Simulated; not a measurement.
## Scatterers in a linear C chain

Wanted: T(E), conductance and thermopower of the chain with each of a few defects.

Method: DFT PBEsol, plane waves, PAW; relaxation of a chain's period, in the first sound run; inputs show where later runs differ.

## 1. Starting point

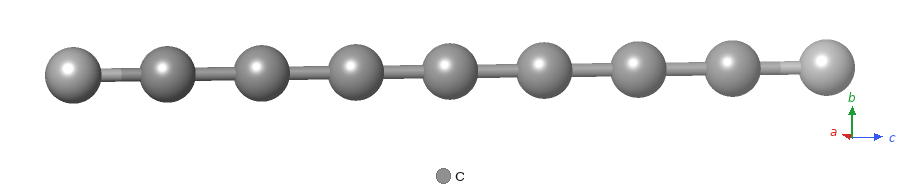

The starting structure, seen from the side, with the c axis across the page (carbon grey). 1×1×6 cells are drawn. Some periodic images of atoms are drawn too.

The cell holds 1 atom: 1 C. Cell: a = 7.500 Å, b = 7.500 Å, c = 1.414 Å, α = 90.0°, β = 90.0°, γ = 90.0°. Vacuum lies along a and b. The structure's axis is c.

## 2. Relaxing the period

Band widths follow the bond lengths, so the chain is relaxed first. The atoms and the third cell vector are free; the box across stays fixed as vacuum. Moments are seeded so that a magnetic state can form if it lies lower. A Fermi-Dirac smearing is set since the result may be a metal. The pressure printed is a third of the stress's trace over the whole box, vacuum included; only the stress along the axis is relaxed.

Contents of input.yaml:

```yaml
crystal:
  lattice:
    - [7.5, 0.0, 0.0]
    - [0.0, 7.5, 0.0]
    - [0.0, 0.0, 1.4136]
  atoms:
    - { symbol: C, position: [0.5, 0.5, 0.0], spin: 0.3 }
magnetization:
  spin_polarized: true
kpoints:
  mp_grid: { grid: [1, 1, 57] }
scf:
  occupations: { method: fermi_dirac, width: 0.05 }
hamiltonian:
  xc: pbesol
relax:
  cell: { fix: [a, b, alpha, beta, gamma] }
  max_steps: 60
```

Launch:

```
$ dft run input.yaml --threads 4 --pin off --max-ram 8192MiB --backend cpu --events-out ev --progress --plain --runs-dir out
```

Numbers of over 12 decimals in the logs are rounded to 6 here.

The log of the run:

```text
Engine: dft, x86_64-unknown-linux-gnu
Pseudopotentials: kind: paw
Pseudopotential: C, paw, valence charge 4, recommended cutoff 420 eV (normal), C.paw
Functional definition: PBEsol
  exchange = pbesol_x
  correlation = pbesol_c
Crystal: 1 atoms, lattice volume = 79.515 Å³
Basis set: ecut = 420 eV, 1581 PW (Γ), exchange–correlation on 108×108×20 points (8 copies of the dense FFT grid, shifted against one another)
Bands: 7, of which v1, the nominal top of the filled ones, is band 2 counted from 1 (1 counted from 0)
Symmetry: 16 space group operations
Space group: P4/mmm (ITA 123), of the structure as read, at distance tolerance 4.3e-5 Å
Magnetic group: BNS 123.339 (UNI 999), of the structure as read, at distance tolerance 4.3e-5 Å
k-points: 29 of 57
Non-local potential: C, projectors of the file, l = 0: 2, l = 1: 2, l = 2: 1
PAW form: soft (Blöchl's): semilocal exchange-correlation on the pseudo side does not see the compensation charge
PAW frozen core: C, regenerated for the run's functional, and the local potential with it (the file was generated under x = pbe(κ = 0.804, μ = 0.219515), c = pbe(β = 0.066725))
PAW one-centre angular grid: C, 110 points (default); XC on 64 Gauss nodes
Initial density: superposition of atomic densities (neutral atoms: chi_scale 0, normalization atom)
Starting moments: Σ|m| = 0.3 μB on 1 of 1 site
Initial wavefunctions: pseudopotential atomic-orbital guess
Functional: x = pbesol(κ = 0.804, μ = 0.123457), c = pbesol(β = 0.046)
SCF iter   1: F=—  HF=-245.303968 eV  |F-HF|=—  |Δ(HF+E_count)|=         —  Δρ=1.98e-2 (↑1.34e-2 ↓1.98e-2)  dr2=7.07e-1  dr2_m=2.92e-2  M=0.042 μB ∫|m|=0.043 μB  β_m=0.30  ethr=3.10e-3  ⟨swp⟩=6.2  Hψ=3245  notcnv=0
preconditioner: auto → none  [insulator: Δε(μ)=0.439 eV  Ē_g=16.342 eV  σ=0.050 eV  W_gap=0.55  n_scr=8 (ndim 8)  ℏωp=7.3 eV  f_vac=0.680  D(μ)=0.41/eV (n_scr^D=4)  ε∞_Penn≈1.2]
SCF iter   2: F=—  HF=-245.113319 eV  |F-HF|=—  |Δ(HF+E_count)|=   1.91e-1  Δρ=1.21e-2 (↑8.38e-3 ↓1.21e-2)  dr2=2.08e-1  dr2_m=1.57e-2  M=0.036 μB ∫|m|=0.037 μB  β_m=0.30  ethr=3.10e-3  ⟨swp⟩=3.0  Hψ=1189  notcnv=0  defer=28
SCF iter   3: F=—  HF=-245.048878 eV  |F-HF|=—  |Δ(HF+E_count)|=   6.44e-2  Δρ=4.50e-3 (↑4.50e-3 ↓3.71e-3)  dr2=7.75e-3  dr2_m=7.97e-3  M=0.034 μB ∫|m|=0.035 μB  β_m=0.30  ethr=3.10e-3  ⟨swp⟩=2.1  Hψ=725  notcnv=0  defer=28
SCF iter   4: F=—  HF=-245.051986 eV  |F-HF|=—  |Δ(HF+E_count)|=   3.11e-3  Δρ=2.56e-3 (↑2.19e-3 ↓2.56e-3)  dr2=3.38e-4  dr2_m=4.06e-3  M=0.032 μB ∫|m|=0.033 μB  β_m=0.30  ethr=1.94e-4  ⟨swp⟩=2.7  Hψ=701  notcnv=0  defer=42
SCF iter   5: F=—  HF=-245.053623 eV  |F-HF|=—  |Δ(HF+E_count)|=   1.64e-3  Δρ=1.75e-3 (↑1.75e-3 ↓1.73e-3)  dr2=5.65e-6  dr2_m=2.20e-3  M=0.030 μB ∫|m|=0.030 μB  β_m=0.30  ethr=8.45e-6  ⟨swp⟩=2.5  Hψ=585  notcnv=0  defer=42
SCF iter   6: F=—  HF=-245.054572 eV  |F-HF|=—  |Δ(HF+E_count)|=   9.49e-4  Δρ=1.31e-3 (↑1.30e-3 ↓1.31e-3)  dr2=5.00e-7  dr2_m=1.24e-3  M=0.026 μB ∫|m|=0.026 μB  β_m=0.30  ethr=1.41e-7  ⟨swp⟩=2.1  Hψ=721  notcnv=0  defer=40
SCF iter   7: F=—  HF=-245.055103 eV  |F-HF|=—  |Δ(HF+E_count)|=   5.31e-4  Δρ=1.01e-3 (↑1.01e-3 ↓1.00e-3)  dr2=1.68e-9  dr2_m=7.36e-4  M=0.023 μB ∫|m|=0.023 μB  β_m=0.30  ethr=1.25e-8  ⟨swp⟩=2.5  Hψ=535  notcnv=0  defer=40
Mixer restart at iter 7: flushing history
spin-set hold released at iteration 7 (site moments contracting): the magnetisation degrees of freedom join the quasi-Newton model from the next iteration; the mixer history was flushed
SCF iter   8: F=—  HF=-245.055421 eV  |F-HF|=—  |Δ(HF+E_count)|=   3.18e-4  Δρ=7.88e-4 (↑7.88e-4 ↓7.88e-4)  dr2=9.06e-10  dr2_m=4.52e-4  M=0.020 μB ∫|m|=0.020 μB  β_m=0.60  ethr=4.21e-11  ⟨swp⟩=3.7  Hψ=689  notcnv=0  defer=40
SCF iter   9: F=—  HF=-245.055976 eV  |F-HF|=—  |Δ(HF+E_count)|=   5.55e-4  Δρ=1.75e-4 (↑1.75e-4 ↓1.75e-4)  dr2=3.49e-11  dr2_m=2.22e-5  M=0.006 μB ∫|m|=0.006 μB  β_m=0.82  ethr=2.26e-11  ⟨swp⟩=4.1  Hψ=740  notcnv=0  defer=41
SCF iter  10: F=—  HF=-245.056013 eV  |F-HF|=—  |Δ(HF+E_count)|=   3.71e-5  Δρ=2.95e-5 (↑2.95e-5 ↓2.95e-5)  dr2=1.86e-11  dr2_m=6.34e-7  M=0.001 μB ∫|m|=0.001 μB  β_m=0.91  ethr=1.00e-12  ⟨swp⟩=4.8  Hψ=804  notcnv=0  defer=41
SCF iter  11: F=—  HF=-245.056014 eV  |F-HF|=—  |Δ(HF+E_count)|=   8.62e-7  Δρ=2.96e-6 (↑2.96e-6 ↓2.87e-6)  dr2=1.47e-11  dr2_m=6.19e-9  M=-0.000 μB ∫|m|=0.000 μB  β_m=0.96  ethr=1.00e-12  ⟨swp⟩=4.2  Hψ=936  notcnv=0
SCF iter  12: F=—  HF=-245.056014 eV  |F-HF|=—  |Δ(HF+E_count)|=   8.57e-9  Δρ=3.77e-7 (↑3.77e-7 ↓3.14e-7)  dr2=1.25e-11  dr2_m=8.55e-11  M=0.000 μB ∫|m|=0.000 μB  β_m=0.84  ethr=1.00e-12  ⟨swp⟩=3.0  Hψ=797  notcnv=0
SCF iter  13: F=-245.056014 eV  HF=-245.056014 eV  |F-HF|=1.76e-12  |Δ(HF+E_count)|=  1.56e-10  Δρ=7.40e-8 (↑5.27e-8 ↓7.40e-8)  dr2=1.64e-12  dr2_m=2.73e-12  M=0.000 μB ∫|m|=0.000 μB  ethr=1.00e-12  ⟨swp⟩=2.0  Hψ=680  notcnv=0
WARN: the starting moments were not kept: the SCF closed with an absolute magnetisation of 2.3e-6 μB, where they sum to 0.3 μB in size (1 site). That is at most 0.1 of that sum. Measured as dr2_m measures the in/out step, that magnetisation stands 2.7e-12 eV from none, at or under the dr2_threshold of 1.0e-7 eV: it is no larger than a step whose dr2_m would equal this threshold. The system may hold no moment; this SC [...]
SCF 1 converged in 13 iterations: F = -245.056014 eV  dr2 = 1.64e-12
  greatest PAW one-centre occupation: 0.627 electrons in one spin orbital (limit 2), on the C atom at site 0 (counted from 0), in its partial waves of l = 0
relax step   1: F+E_penalty+E_count = -245.05601353 eV  Δ(F+E_penalty+E_count) = +0.000e0 eV  max|allowed force component| = 0.000e0 eV/Å  Δτ_max = 0.0000 Å  P = -6.720 GPa  Ω = 79.515 Å³  fix = [a, b, alpha, beta, gamma]  reactions: a +0.017, b +0.017 GPa  (13 SCF iters, dr2 threshold 1.00e-7 eV, accepted)
Crystal: 1 atoms, lattice volume = 75.639 Å³
Basis set: ecut = 420 eV, 1501 PW (Γ), exchange–correlation on 108×108×20 points (8 copies of the dense FFT grid, shifted against one another)
Initial density: handed on by an earlier stage of this run
Starting moments: Σ|m| = 0.3 μB on 1 of 1 site; this step starts from the density that it was given
Initial wavefunctions: those handed on with the density
iter 1 solved again at ethr=1.73e-3 eV; its pass at ethr=3.10e-3 eV (dr2=6.94e-2 eV) is discarded
SCF iter   1: F=—  HF=-245.479981 eV  |F-HF|=—  |Δ(HF+E_count)|=         —  Δρ=4.93e-3 (↑4.48e-3 ↓4.93e-3)  dr2=7.05e-2  dr2_m=8.19e-5  M=0.005 μB ∫|m|=0.005 μB  β_m=0.30  ethr=1.73e-3  ⟨swp⟩=1.0  Hψ=4200  notcnv=0
[...]
iter 6 did not close the SCF: its close was put off for a magnetic moment that had not settled (scf_convergence_deferred on its scf_iter line)
SCF iter   6: F=-245.587256 eV  HF=-245.587256 eV  |F-HF|=1.23e-8  |Δ(HF+E_count)|=   4.44e-7  Δρ=4.84e-6 (↑4.84e-6 ↓4.68e-6)  dr2=1.13e-9  dr2_m=1.43e-8  M=0.000 μB ∫|m|=0.000 μB  β_m=0.96  ethr=2.60e-10  ⟨swp⟩=3.9  Hψ=922  notcnv=0
iter 7 did not close the SCF: its close was put off for a magnetic moment that had not settled (scf_convergence_deferred on its scf_iter line)
SCF iter   7: F=-245.587256 eV  HF=-245.587256 eV  |F-HF|=1.92e-11  |Δ(HF+E_count)|=   2.43e-8  Δρ=2.29e-7 (↑2.22e-7 ↓2.29e-7)  dr2=5.71e-11  dr2_m=1.28e-11  M=-0.000 μB ∫|m|=0.000 μB  β_m=0.95  ethr=2.83e-11  ⟨swp⟩=1.3  Hψ=1150  notcnv=0
SCF iter   8: F=-245.587256 eV  HF=-245.587256 eV  |F-HF|=5.68e-14  |Δ(HF+E_count)|=  2.67e-12  Δρ=1.69e-8 (↑1.66e-8 ↓1.69e-8)  dr2=1.53e-13  dr2_m=1.57e-13  M=0.000 μB ∫|m|=0.000 μB  ethr=1.43e-12  ⟨swp⟩=1.0  Hψ=1050  notcnv=0
the starting moments were not kept: the SCF closed with an absolute magnetisation of 1.6e-7 μB, where they sum to 0.3 μB in size (1 site). That is at most 0.1 of that sum. Measured as dr2_m measures the in/out step, that magnetisation stands 1.8e-14 eV from none, at or under the dr2_threshold of 1.0e-7 eV: it is no larger than a step whose dr2_m would equal this threshold.
SCF 3 converged in 8 iterations: F = -245.587256 eV  dr2 = 1.53e-13
  greatest PAW one-centre occupation: 0.696 electrons in one spin orbital (limit 2), on the C atom at site 0 (counted from 0), in its partial waves of l = 0
relax step   3: F+E_penalty+E_count = -245.58725585 eV  Δ(F+E_penalty+E_count) = -1.375e-1 eV  max|allowed force component| = 0.000e0 eV/Å  Δτ_max = 0.0000 Å  P = +0.428 GPa  Ω = 71.762 Å³  energy of the carried Pulay correction = +2.367e-3 eV  fix = [a, b, alpha, beta, gamma]  reactions: a +0.032, b +0.032 GPa  (8 SCF iters, dr2 threshold 1.00e-7 eV, accepted)
[...]
relax step   4: F+E_penalty+E_count = -245.58832128 eV  Δ(F+E_penalty+E_count) = -1.065e-3 eV  max|allowed force component| = 0.000e0 eV/Å  Δτ_max = 0.0000 Å  P = +0.010 GPa  Ω = 72.081 Å³  energy of the carried Pulay correction = +2.263e-3 eV  fix = [a, b, alpha, beta, gamma]  reactions: a +0.032, b +0.032 GPa  (7 SCF iters, dr2 threshold 1.00e-7 eV, accepted)
[...]
relax step   5: F+E_penalty+E_count = -245.58694512 eV  Δ(F+E_penalty+E_count) = +1.376e-3 eV  max|allowed force component| = 0.000e0 eV/Å  Δτ_max = 0.0000 Å  P = -0.014 GPa  Ω = 72.081 Å³  fix = [a, b, alpha, beta, gamma]  reactions: a +0.012, b +0.012 GPa  stress off target by 6.72e-2 GPa on what of the cell is left free  SCF on the basis re-selected at this cell (its energy is not comparable with the rows above)  (5 SCF iters)
[...]
relax step   6: F+E_penalty+E_count = -245.58695515 eV  Δ(F+E_penalty+E_count) = -1.003e-5 eV  max|allowed force component| = 0.000e0 eV/Å  Δτ_max = 0.0000 Å  P = +0.008 GPa  Ω = 72.064 Å³  energy of the carried Pulay correction = +6.409e-6 eV  fix = [a, b, alpha, beta, gamma]  reactions: a +0.012, b +0.012 GPa  (6 SCF iters, dr2 threshold 1.13e-8 eV, accepted)
iter 1 solved again at ethr=6.42e-8 eV; its pass at ethr=3.10e-3 eV (dr2=2.57e-6 eV) is discarded
SCF iter   1: F=—  HF=-245.586953 eV  |F-HF|=—  |Δ(HF+E_count)|=         —  Δρ=2.78e-7 (↑2.75e-7 ↓2.78e-7)  dr2=1.81e-11  dr2_m=1.57e-13  M=0.000 μB ∫|m|=0.000 μB  β_m=0.30  ethr=6.42e-8  ⟨swp⟩=3.3  Hψ=4461  notcnv=0
eigensolver tolerance schedule: the retry pair's looser diagonalisation over-reported the residual by 142147.79 of it (diagonalisation noise at an unbounded share of the residual, at the tolerance the schedule requests for it); recorded, not acted on — ethr = c·dr2/N_el stays at c = 1.0e-1
preconditioner: auto → none  [insulator: Δε(μ)=0.744 eV  Ē_g=19.241 eV  σ=0.050 eV  W_gap=0.75  n_scr=12 (ndim 8)  ℏωp=8.7 eV  f_vac=0.734  D(μ)=0.53/eV (n_scr^D=4)  ε∞_Penn≈1.2]
SCF iter   2: F=—  HF=-245.586953 eV  |F-HF|=—  |Δ(HF+E_count)|=   2.26e-9  Δρ=1.87e-7 (↑1.86e-7 ↓1.87e-7)  dr2=8.00e-12  dr2_m=7.50e-14  M=0.000 μB ∫|m|=0.000 μB  β_m=0.52  ethr=1.00e-12  ⟨swp⟩=3.6  Hψ=1528  notcnv=0
SCF iter   3: F=-245.586953 eV  HF=-245.586953 eV  |F-HF|=6.25e-12  |Δ(HF+E_count)|=  5.59e-11  Δρ=5.47e-8 (↑5.26e-8 ↓5.47e-8)  dr2=9.90e-13  dr2_m=2.32e-14  M=0.000 μB ∫|m|=0.000 μB  ethr=1.00e-12  ⟨swp⟩=3.8  Hψ=1299  notcnv=0
the starting moments were not kept: the SCF closed with an absolute magnetisation of 2.0e-7 μB, where they sum to 0.3 μB in size (1 site). That is at most 0.1 of that sum. Measured as dr2_m measures the in/out step, that magnetisation stands 2.3e-14 eV from none, at or under the dr2_threshold of 1.0e-11 eV: it is no larger than a step whose dr2_m would equal this threshold.
SCF 7 converged in 3 iterations: F = -245.586953 eV  dr2 = 9.90e-13
relax step   7: F+E_penalty+E_count = -245.58695265 eV  Δ(F+E_penalty+E_count) = +2.508e-6 eV  max|allowed force component| = 0.000e0 eV/Å  Δτ_max = 0.0000 Å  P = +0.008 GPa  Ω = 72.064 Å³  fix = [a, b, alpha, beta, gamma]  reactions: a +0.012, b +0.012 GPa  stress off target by 8.52e-4 GPa on what of the cell is left free  SCF on the basis re-selected at this cell (its energy is not comparable with the rows above)  (3 SCF iters)
basis re-selected at this cell: Δ(F+E_penalty+E_count) = +2.508e-6 eV, ΔP = +0.000 GPa vs the last step (what re-selecting the basis moved, of the pressure what is left beyond the Pulay correction that the steps carried, after the strain that the cell walked since its last selection, with what the two solves' SCF thresholds leave and, on support functions, any second-order correction that the steps lacked; it is no measure of the basis error at this ecutwfc). This SCF's stress stands 8.52e-4 GPa from its target on what of the cell is left free (relax.cell.stress_tol is 5.00e-2 GPa) and its largest allowed force component is 0.00e0 eV/Å (relax.f_tol is 1.00e-2 eV/Å): [rest of the remark cut]
SCF converged after 3 iterations
Magnetization: 0.0000 μB (2.0000 up, 2.0000 down)
Absolute magnetization: 0.0000 μB (∫|ρ↑−ρ↓|, with the PAW one-centre terms)
Spin contamination: 0.0000 ħ² per cell (⟨S²⟩ above its minimum at these occupations)
Per-site moments (μB) at R_I (Å): [(5.918227340469377e-8, 0.528466)]
Free energy (F): -245.586953 eV
Harris-Foulkes:  -245.586953 eV  (|F-HF|=6.25e-12)
Internal energy: -245.583006 eV  (E = F + TS)
E sigma→0 (E₀):  -245.584979 eV
Entropy (-TS):   -0.003946 eV (-3.946 meV/atom)
Fermi energy:    -3.962766 eV
--- Per-component energies (eV) ---
  E_band       = -48.283967
  E_kinetic    = 88.336037
  E_local      = -462.643662  (includes V_loc(G=0)·N_el)
  E_nonlocal   = 28.033518
  E_hartree    = 181.077484
  E_xc         = -46.126360
  E_vxc        = -57.143164  (∫ρ·V_xc dr)
  E_paw        = -95.550897  (= ΣΔE_a)
  E_vpaw       = -7.021661  (= ΣTr[D̂ρ^β])
  E_aug_tail   = 0.000009  (compensation charges beyond the density's cutoff)
  E_ewald      = 61.269765
  E_core_change = 0.021101  (= ΣΔE_core)
  E_smearing   = -0.003946  (= −TS)
  E_closure    = -0.000000  (closes the sum)
  Σ components = -245.586953   (vs F -245.586953, Δ=0.00e0)
--- Forces (eV/Å), atoms counted from 1 ---
  atom   1  C      0.00000000     0.00000000     0.00000000
  max |Σ_I F_I| component: 3.16e-30 eV/Å
--- Stress (GPa, compression-positive) ---
        0.012172       0.000000       0.000000
        0.000000       0.012172       0.000000
        0.000000       0.000000      -0.000852
  P = ⅓ Tr σ = 0.0078 GPa (0.078 kbar)
--- Relaxed structure (5 steps of the walk, 5 accepted, 2 SCFs on fresh bases) ---
  F+E_penalty+E_count = -245.58695265 eV   max|allowed force component| = 0.000e0 eV/Å   (the final SCF, on the basis selected at the relaxed cell)
  cell:  # Å, volume = 72.0635 Å³
    - [7.5, 0.0, 0.0]
    - [0.0, 7.5, 0.0]
    - [0.0, 0.0, 1.281130]
  atoms:
    - { symbol: C, position: [0.5, 0.5, 0.0] }
```

Run time: 4.7 s. Hardware: 4 threads of Intel Xeon Platinum 8259CL at 2.50GHz (Skylake/Cascade Lake), shared host; peak memory 0.38 GiB.

The steps of the relaxation:

```
step  energy less that of the first step (eV)  largest force component (eV/Å)  pressure (GPa)  volume (Å³)
   1                                   0.0000                          0.0000           -6.72        79.52
   2                                  -0.3937                          0.0000           -3.86        75.64
   3                                  -0.5312                          0.0000            0.43        71.76
   4                                  -0.5323                          0.0000            0.01        72.08
  5*                                  -0.5309                          0.0000           -0.01        72.08
   6                                  -0.5309                          0.0000            0.01        72.06
  7*                                  -0.5309                          0.0000            0.01        72.06
```

Relaxation steps marked * repeat the geometry before them on a plane-wave basis chosen anew for their cell, so energy and pressure can jump there.

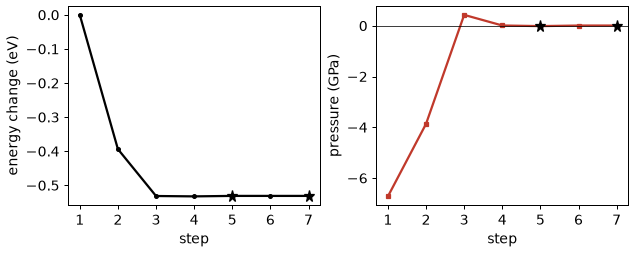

Energy and pressure along the relaxation. Stars mark steps on a basis chosen anew.

| cell as run | before | after | change |
| --- | --- | --- | --- |
| c (Å) | 1.414 | 1.281 | -9.4 % |

Final coordinates:

```cif
data_structure
_symmetry_space_group_name_H-M 'P 1'
_symmetry_Int_Tables_number 1
_cell_length_a 7.5000
_cell_length_b 7.5000
_cell_length_c 1.2811
_cell_angle_alpha 90.000
_cell_angle_beta 90.000
_cell_angle_gamma 90.000
_cell_volume 72.06
loop_
_atom_site_label
_atom_site_type_symbol
_atom_site_fract_x
_atom_site_fract_y
_atom_site_fract_z
_atom_site_occupancy
C1 C 0.50000 0.50000 0.00000 1
```

This step gave:

```
energy at zero smearing    : -245.5850 eV
cell length along the wire : 1.281 Å
```

The cell's length comes to 1.281 Å with no moment.

[end of part 1 of 5]

[Logs are printed without paths, hosts, clocks, repeated set-up lines and the standing remarks that a program may print on its own settings, such as how far it seeks lower states.]

[Hosts, paths, dates, database ids (printed as entryN), source tags and the programs' standing remarks are cut or masked in the printed files.]
